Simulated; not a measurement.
# WBrCl3: a trial structure relaxed

The task: take a trial cell of WBrCl3 to zero force and stress.

Program: an electronic-structure code. Level of theory: DFT PBE, scalar-relativistic, plane waves, PAW. These are calculated values, not measurements.

1 further run of the same task is left out (set aside as unsound or not needed).

**1. The system as given**

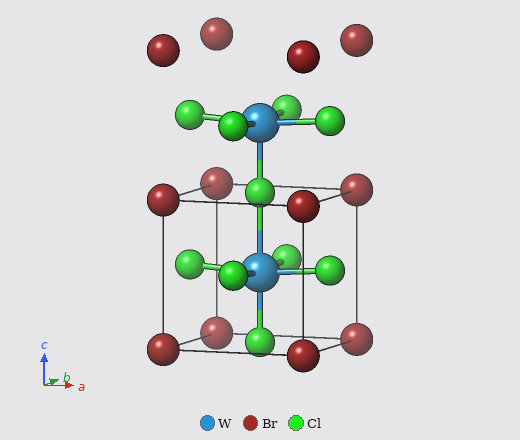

Start, viewed slightly off an axis; tungsten blue, bromine red, chlorine green. 1×1×2 cells are drawn. Atoms on the faces are drawn again on the opposite ones.

Structure file:

```
W Br Cl
1.0
     4.82540    0.00000    0.00000
     0.00000    4.82540    0.00000
     0.00000    0.00000    4.84735
W Br Cl
1 1 3
Direct
  0.50000 0.50000 0.48200
  0.00000 0.00000 0.00000
  0.50000 0.50000 0.01600
  0.50000 0.00000 0.51500
  0.00000 0.50000 0.51500
```

The cell is invented: species swapped into a database cell of BaTiO3 (P4mm, No. 99), with Br on the Ba sites, W on the Ti sites and Cl on the O sites. Its size is a rough estimate.

**2. Probe: one point on a coarse mesh**

input.yaml

```yaml
crystal:
  lattice:
    - [4.82539763, 0.0, 0.0]
    - [0.0, 4.82539763, 0.0]
    - [0.0, 0.0, 4.84735448]
  atoms:
    - { symbol: W, position: [0.5, 0.5, 0.48199999] }
    - { symbol: Br, position: [0.0, 0.0, 0.0] }
    - { symbol: Cl, position: [0.5, 0.5, 0.016] }
    - { symbol: Cl, position: [0.5, 0.0, 0.51499999] }
    - { symbol: Cl, position: [0.0, 0.5, 0.51499999] }
basis:
  ecutwfc: 420
kpoints:
  mp_grid: { grid: [4, 4, 4] }
hamiltonian:
  xc: pbe
scf:
  occupations: { method: gaussian, width: 0.1 }
  lower_state_search: "off"
output:
  forces: true
  stress: true
  eigenvalues: true
```

Command:

```sh
$ dft run input.yaml --threads 1 --pin off --max-ram 2560MiB --backend cpu --events-out ev --progress --plain --runs-dir out
```

Log (excerpt; [...] marks lines left out):

```text
Warning: RAYON_NUM_THREADS=1 ignored (pool sized by the plan → 1); use --threads N
[...]
Pseudopotentials: kind: paw
Pseudopotential: W, paw, valence charge 14, recommended cutoff 420 eV (normal), W.paw
Pseudopotential: Br, paw, valence charge 7, recommended cutoff 420 eV (normal), Br.paw
Pseudopotential: Cl, paw, valence charge 7, recommended cutoff 420 eV (normal), Cl.paw
Functional definition: PBE
[...]
Crystal: 5 atoms, lattice volume = 112.868 Å³
Basis set: ecut = 420 eV, 2205 PW (Γ), exchange–correlation on 72×72×72 points (8 copies of the dense FFT grid, shifted against one another)
Bands: 26, of which v1, the nominal top of the filled ones, is band 21 counted from 1 (20 counted from 0)
Symmetry: 8 space group operations
[...]
SCF converged after 7 iterations
Free energy (F): -16406.747755 eV
[...]
E sigma→0 (E₀):  -16406.738446 eV
Entropy (-TS):   -0.018618 eV (-3.724 meV/atom)
Fermi energy:    6.542045 eV
[...]
--- Forces (eV/Å), atoms counted from 1 ---
  atom   1  W     -0.00000000     0.00000000     0.85287423
  atom   2  Br    -0.00000000     0.00000000     0.01622617
  atom   3  Cl    -0.00000000     0.00000000    -0.78817374
  atom   4  Cl    -0.00000000     0.00000000    -0.04046787
  atom   5  Cl    -0.00000000     0.00000000    -0.04046787
[...]
--- Stress (GPa, compression-positive) ---
       -2.679405       0.000000      -0.000000
        0.000000      -2.679405       0.000000
       -0.000000       0.000000       0.672126
  P = ⅓ Tr σ = -1.5622 GPa (-15.622 kbar)
--- Band table (eV; the first three rows and the last of 18) ---
[... band rows left out ...]
[...]
```

Run time: 4.9 s. Hardware: 1 thread of Arm Neoverse V2, shared host; peak memory 0.33 GiB.

The probe gives pressure -1.6 GPa, largest force 0.85 eV/Å, gap on this mesh none (metal). A guess like this is first relaxed loosely on the coarse mesh.

(Continued in part 2 of 3.)
